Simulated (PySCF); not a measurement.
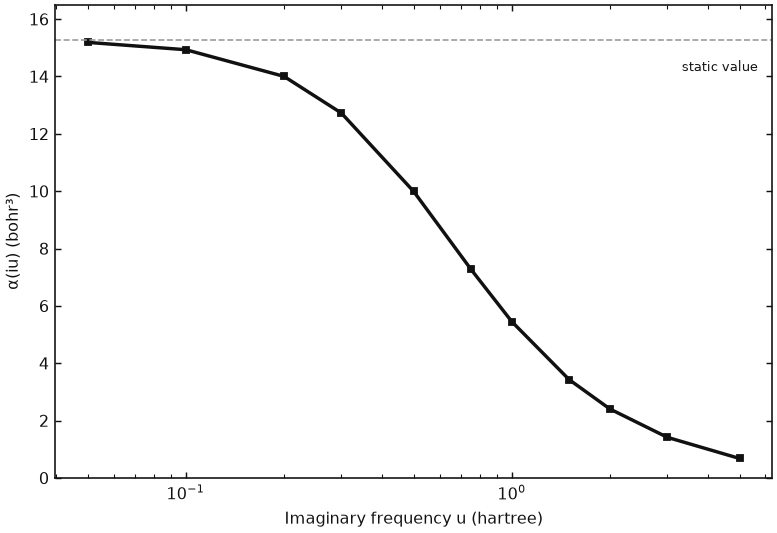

Dipole polarisability at imaginary frequency of an atom or ion with 84 electrons in the configuration [Xe] 4f¹⁴ 5d¹⁰ 6s² 6p⁴. Coupled response at the B97-3 level; PySCF, x2c-TZVPPall plus 1 diffuse shell for each l, spin-free X2C-1e, unrestricted single determinants, no spin-orbit coupling.

**Which species is it, and what does the curve give?**

Rn²⁺. The static dipole polarisability is 15.3 bohr³; α(iu) falls to half of it near u = 0.71 hartree. The Casimir–Polder integral gives C₆ = 130 hartree bohr⁶ for two such species.

Limits of the model: close to jj coupling, the high-spin determinant is a model state.
